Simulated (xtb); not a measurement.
## Molecular dynamics, with input and output: SnHOF

- system: SnHOF
- method: GFN2-xTB (xtb 6.7.1)

The geometry was optimised with GFN2-xTB.

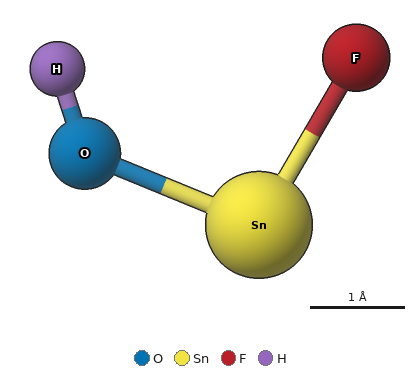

Figure 1. The starting structure (ball-and-stick view, seen on its broad side). Sticks mark near contacts.

### The input (coord)
```
$coord
     -1.849588341739      0.620907312768     -1.003973695491  o
     -0.166541563363     -2.332602339193      0.732287770554  sn
      3.252407633093     -0.579862461341      1.589335259855  f
     -1.236296625253      2.291557487766     -1.317630437657  h
$end
```

### File detailed.inp
```
$md
   temp=300
   time=0.2
   step=2
   dump=20
   hmass=1
   shake=0
   nvt=false
$end
```

Machine: 1 thread of Intel Xeon @ 2.70GHz, 189 GiB of memory available, shared host.

Launched with:
```bash
xtb coord --gfn 2 --md -I detailed.inp --parallel 1 > coord.out
```

### What the program printed
```
* xtb version 6.7.1
   ID    Z sym.   atoms
    1    8 o      1
    2   50 sn     2
    3    9 f      3
    4    1 h      4

           -------------------------------------------------
          |                Calculation Setup                |
           -------------------------------------------------

          program call               : xtb coord --gfn 2 --md -I detailed.inp --parallel 1
          coordinate file            : coord
          omp threads                :                     1

           -------------------------------------------------
          |                 G F N 2 - x T B                 |
           -------------------------------------------------

      * Hamiltonian:
        H0-scaling (s, p, d)           1.850000    2.230000    2.230000
        zeta-weighting                 0.500000
      * Dispersion:
        s8                             2.700000
        a1                             0.520000
        a2                             5.000000
        s9                             5.000000
      * Repulsion:
        kExp                           1.500000    1.000000
        rExp                           1.000000
      * Coulomb:
        alpha                          2.000000
        third order                    shell-resolved
        anisotropic                    true
        a3                             3.000000
        a5                             4.000000
        cn-shift                       1.200000
        cn-exp                         4.000000
        max-rad                        5.000000

          ...................................................
          :                      SETUP                      :
          :.................................................:
          :  # basis functions                  19          :
          :  # atomic orbitals                  18          :
          :  # shells                            8          :
          :  # electrons                        18          :
          :  max. iterations                   250          :
          :  Hamiltonian                  GFN2-xTB          :
          :  restarted?                      false          :
          :  GBSA solvation                  false          :
          :  PC potential                    false          :
          :  electronic temp.          300.0000000     K    :
          :  accuracy                    1.0000000          :
          :  -> integral cutoff          0.2500000E+02      :
          :  -> integral neglect         0.1000000E-07      :
          :  -> SCF convergence          0.1000000E-05 Eh   :
          :  -> wf. convergence          0.1000000E-03 e    :
          :  Broyden damping             0.4000000          :
          :  net charge                          0          :
          :  unpaired electrons                  0          :
          ...................................................

 iter      E             dE          RMSdq      gap      omega  full diag
   1    -10.4969959 -0.104970E+02  0.353E+01    1.47       0.0  T
   2    -11.0879921 -0.590996E+00  0.182E+01    9.00       1.0  T
   3    -11.4827830 -0.394791E+00  0.619E+00    5.77       1.0  T
   4    -11.4703661  0.124169E-01  0.141E+01    3.64       1.0  T
   5    -11.4506773  0.196888E-01  0.982E+00    6.53       1.0  T
   6    -11.5338615 -0.831842E-01  0.751E-01    4.94       1.0  T
   7    -11.5340577 -0.196118E-03  0.185E-01    4.92       1.0  T
   8    -11.5340487  0.898921E-05  0.225E-01    4.92       1.0  T
   9    -11.5340440  0.467092E-05  0.251E-01    4.92       1.0  T
  10    -11.5341789 -0.134951E-03  0.814E-02    4.88       1.0  T
  11    -11.5341966 -0.176412E-04  0.170E-02    4.86       2.9  T
  12    -11.5341965  0.132965E-06  0.132E-02    4.86       3.8  T
  13    -11.5341966 -0.155140E-06  0.187E-03    4.86      26.8  T
  14    -11.5341966 -0.223599E-08  0.525E-04    4.86      95.2  T
  15    -11.5341966 -0.187484E-09  0.244E-04    4.86     205.0  T

   *** convergence criteria satisfied after 15 iterations ***

         #    Occupation            Energy/Eh            Energy/eV
      -------------------------------------------------------------
         1        2.0000           -0.8761467             -23.8412
       ...           ...                  ...                  ...
         3        2.0000           -0.6499774             -17.6868
         4        2.0000           -0.5285680             -14.3831
         5        2.0000           -0.4553902             -12.3918
         6        2.0000           -0.4502877             -12.2530
         7        2.0000           -0.4432828             -12.0623
         8        2.0000           -0.4424039             -12.0384
         9        2.0000           -0.4306454             -11.7185 (HOMO)
        10                         -0.2521415              -6.8611 (LUMO)
        11                         -0.2008756              -5.4661
        12                         -0.1827810              -4.9737
        13                         -0.1563810              -4.2553
        14                         -0.1342981              -3.6544
       ...                                ...                  ...
        18                          0.3818096              10.3896
      -------------------------------------------------------------
                  HL-Gap            0.1785040 Eh            4.8573 eV
             Fermi-level           -0.3413935 Eh           -9.2898 eV

 SCC (total)                   0 d,  0 h,  0 min,  0.003 sec
 SCC setup                      ...        0 min,  0.000 sec (  2.178%)
 Dispersion                     ...        0 min,  0.000 sec (  0.597%)
 classical contributions        ...        0 min,  0.000 sec (  0.303%)
 integral evaluation            ...        0 min,  0.000 sec ( 14.233%)
 iterations                     ...        0 min,  0.002 sec ( 57.125%)
 molecular gradient             ...        0 min,  0.001 sec ( 22.472%)
 printout                       ...        0 min,  0.000 sec (  2.821%)

         :::::::::::::::::::::::::::::::::::::::::::::::::::::
         ::                     SUMMARY                     ::
         :::::::::::::::::::::::::::::::::::::::::::::::::::::
         :: total energy             -11.515548534841 Eh    ::
         :: gradient norm              0.000124587254 Eh/a0 ::
         :: HOMO-LUMO gap              4.857339802456 eV    ::
         ::.................................................::
         :: SCC energy               -11.534196553560 Eh    ::
         :: -> isotropic ES            0.028129302519 Eh    ::
         :: -> anisotropic ES          0.006378066799 Eh    ::
         :: -> anisotropic XC         -0.001458719500 Eh    ::
         :: -> dispersion             -0.001490098583 Eh    ::
         :: repulsion energy           0.018648018719 Eh    ::
         :: add. restraining           0.000000000000 Eh    ::
         :: total charge               0.000000000000 e     ::
         :::::::::::::::::::::::::::::::::::::::::::::::::::::

           -------------------------------------------------
          |                Property Printout                |
           -------------------------------------------------

    * Orbital Energies and Occupations

         #    Occupation            Energy/Eh            Energy/eV
      -------------------------------------------------------------
         1        2.0000           -0.8761467             -23.8412
         2        2.0000           -0.7275714             -19.7982
         3        2.0000           -0.6499774             -17.6868
         4        2.0000           -0.5285680             -14.3831
         5        2.0000           -0.4553902             -12.3918
         6        2.0000           -0.4502877             -12.2530
         7        2.0000           -0.4432828             -12.0623
         8        2.0000           -0.4424039             -12.0384
         9        2.0000           -0.4306454             -11.7185 (HOMO)
        10                         -0.2521415              -6.8611 (LUMO)
        11                         -0.2008756              -5.4661
        12                         -0.1827810              -4.9737
        13                         -0.1563810              -4.2553
        14                         -0.1342981              -3.6544
        15                         -0.1039076              -2.8275
        16                         -0.0183943              -0.5005
        17                          0.1323685               3.6019
        18                          0.3818096              10.3896
      -------------------------------------------------------------
                  HL-Gap            0.1785040 Eh            4.8573 eV
             Fermi-level           -0.3413935 Eh           -9.2898 eV

     #   Z          covCN         q      C6AA      α(0)
     1   8 o        1.571    -0.537    23.768     6.578
     2  50 sn       1.458     0.593   442.169    45.464
     3   9 f        0.692    -0.376    13.233     4.295
     4   1 h        0.806     0.320     0.664     1.280

 Mol. C6AA /au·bohr⁶  :        883.517030
 Mol. C8AA /au·bohr⁸  :      74024.193990
 Mol. α(0) /au        :         57.617230

Wiberg/Mayer (AO) data.
largest (>0.10) Wiberg bond orders for each atom

 ---------------------------------------------------------------------------
     #   Z sym  total        # sym  WBO       # sym  WBO       # sym  WBO
 ---------------------------------------------------------------------------
     1   8 o    2.167 --     2 sn   1.281     4 h    0.860
     2  50 sn   2.404 --     1 o    1.281     3 f    1.088
     3   9 f    1.115 --     2 sn   1.088
     4   1 h    0.898 --     1 o    0.860
 ---------------------------------------------------------------------------

Topologies differ in total number of bonds
Writing topology from bond orders to xtbtopo.mol

molecular dipole:
                 x           y           z       tot (Debye)
 q only:       -0.722      -0.767      -0.044
   full:       -1.013      -1.541       0.098       4.694
molecular quadrupole (traceless):
                xx          xy          yy          xz          yz          zz
 q only:       -7.285       0.976       7.536      -3.737      -1.946      -0.251
  q+dip:      -10.000       2.152      11.964      -4.448      -3.657      -1.963
   full:      -11.676       1.835      11.461      -6.554      -2.412       0.215

           -------------------------------------------------
          | TOTAL ENERGY              -11.515548534841 Eh   |
          | GRADIENT NORM               0.000124587254 Eh/α |
          | HOMO-LUMO GAP               4.857339802456 eV   |
           -------------------------------------------------
           -------------------------------------------------
          |               Molecular Dynamics                |
           -------------------------------------------------
 trajectories on xtb.trj or xtb.trj.<n>

 MD time /ps        :    0.20
 dt /fs             :    2.00
 SCC accuracy       :    2.00
 temperature /K     :  300.00
 max steps          :   100
 block length (av.) :  2500
 dumpstep(trj) /fs  :   20.00    10
 dumpstep(coords)/fs: 1000.00   500
 H atoms mass (amu) :     1
 # deg. of freedom  :    12
 SHAKE off
         time (ps)    <Epot>      Ekin   <T>   T     Etot       error
      0    0.00      0.00000   0.0200    0.    0.   -11.49560    0.0000
 average properties
 Epot               :  -11.394064331189336
 Epot (accurate SCC):  -11.507678070591410
 Ekin               :   6.4023748850832478E-003
 Etot               :  -11.387661956304253
 T                  :   336.95199895455448
 normal exit of md()

------------------------------------------------------------------------
------------------------------------------------------------------------
 total:
 *  cpu-time:     0 d,  0 h,  0 min,  0.247 sec
 * ratio c/w:     0.983 speedup
 SCF:
 *  cpu-time:     0 d,  0 h,  0 min,  0.003 sec
 * ratio c/w:     0.943 speedup
 MD:
 *  cpu-time:     0 d,  0 h,  0 min,  0.232 sec
 * ratio c/w:     0.983 speedup
```

### Standard error
```
normal termination of xtb
```

### Trajectory as extended XYZ (Å, eV, eV/Å), 10 frames, from step=0 to step=9
```
4
Properties=species:S:1:pos:R:3 step=0 time_fs=0.0 energy=-313.35404
O    -0.9788    0.3286   -0.5313
Sn   -0.0881   -1.2344    0.3875
F     1.7211   -0.3069    0.8410
H    -0.6542    1.2126   -0.6973
4
Properties=species:S:1:pos:R:3 step=1 time_fs=20.0 energy=-313.08411
O    -1.1044    0.4115   -0.5630
Sn   -0.0706   -1.2287    0.3922
F     1.7382   -0.3625    0.8663
H    -0.4627    0.6524   -1.2066
4
Properties=species:S:1:pos:R:3 step=2 time_fs=40.0 energy=-313.19291
O    -1.0603    0.3313   -0.5723
Sn   -0.0760   -1.2172    0.3888
F     1.7782   -0.3895    0.8959
H    -1.2875    1.0798   -1.2179
4
Properties=species:S:1:pos:R:3 step=3 time_fs=60.0 energy=-313.05939
O    -0.9931    0.1907   -0.5813
Sn   -0.0892   -1.1921    0.3784
F     1.8213   -0.4156    0.9226
H    -1.6063    0.8433   -0.3411
4
Properties=species:S:1:pos:R:3 step=4 time_fs=80.0 energy=-313.21845
O    -1.0930    0.2630   -0.6439
Sn   -0.0767   -1.2013    0.3859
F     1.8254   -0.4321    0.9353
H    -1.5687    1.1024   -0.4754
4
Properties=species:S:1:pos:R:3 step=5 time_fs=100.0 energy=-313.15189
O    -1.2054    0.3485   -0.6399
Sn   -0.0608   -1.2118    0.3911
F     1.7923   -0.4420    0.9360
H    -1.0373    1.1615   -1.1703
4
Properties=species:S:1:pos:R:3 step=6 time_fs=120.0 energy=-313.06650
O    -1.1471    0.2807   -0.5511
Sn   -0.0695   -1.2007    0.3803
F     1.7728   -0.4263    0.9285
H    -0.5654    0.6366   -1.1604
4
Properties=species:S:1:pos:R:3 step=7 time_fs=140.0 energy=-313.24829
O    -0.9825    0.2371   -0.5356
Sn   -0.0884   -1.2100    0.3804
F     1.7823   -0.3595    0.9012
H    -1.1307    1.1707   -0.9018
4
Properties=species:S:1:pos:R:3 step=8 time_fs=160.0 energy=-313.14268
O    -0.8891    0.3710   -0.6211
Sn   -0.0933   -1.2353    0.3930
F     1.7592   -0.2996    0.8602
H    -1.6064    0.8933   -0.2520
4
Properties=species:S:1:pos:R:3 step=9 time_fs=180.0 energy=-313.09911
O    -0.8586    0.4626   -0.6331
Sn   -0.0843   -1.2494    0.4029
F     1.6813   -0.2885    0.8164
H    -1.6823    0.8818   -0.4072
```

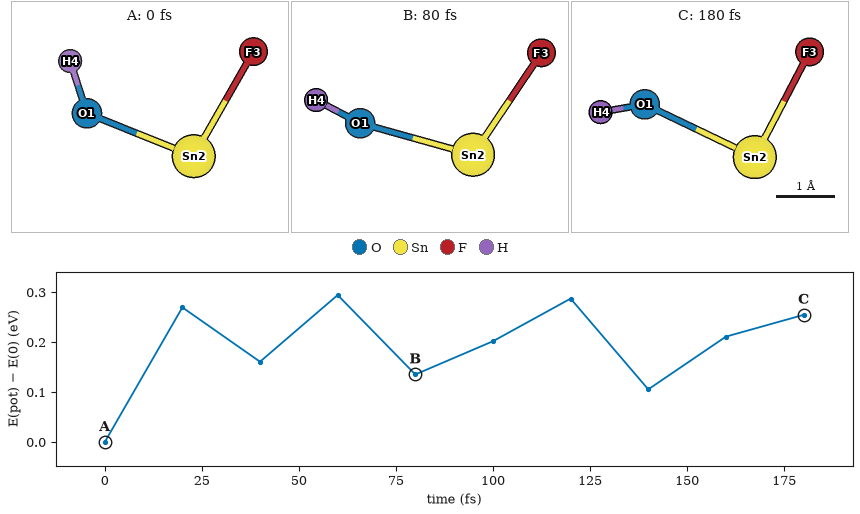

Figure 2. Frames of the molecular dynamics (ball-and-stick, seen at a tilt) above the curves, on which the letters mark them. The trajectory kept here has 10 frames over 180 fs. The potential energy ends 0.255 eV above its first value. After an unweighted best fit of the last frame on the first, the root-mean-square displacement is 0.43 Å.

### Results in brief

| quantity | value |
| --- | --- |
| outcome | finished |
| trajectory | 10 frames kept, 180 fs |
| electrons treated | 18 |
| potential energy (first step) | −11.515549 hartree |
| dispersion energy (first step) | −0.001490 hartree |
| basis functions (first step) | 19 |
| peak memory | 0.071 GiB |

### Notes

Settings chosen away from the usual ones: method = gfn2-xtb; task = md; geo = {"prev": "A"}; x = {"md_temperature": 300, "md_time": 0.2, "time_step": 2, "md_dump": 20, "hydrogen_mass": 1, "shake": 0, "nvt": "false"}. These settings are looser than, or depart from, a standard set-up, so the numbers are not reference values for this system. So short a trajectory is not equilibrated.
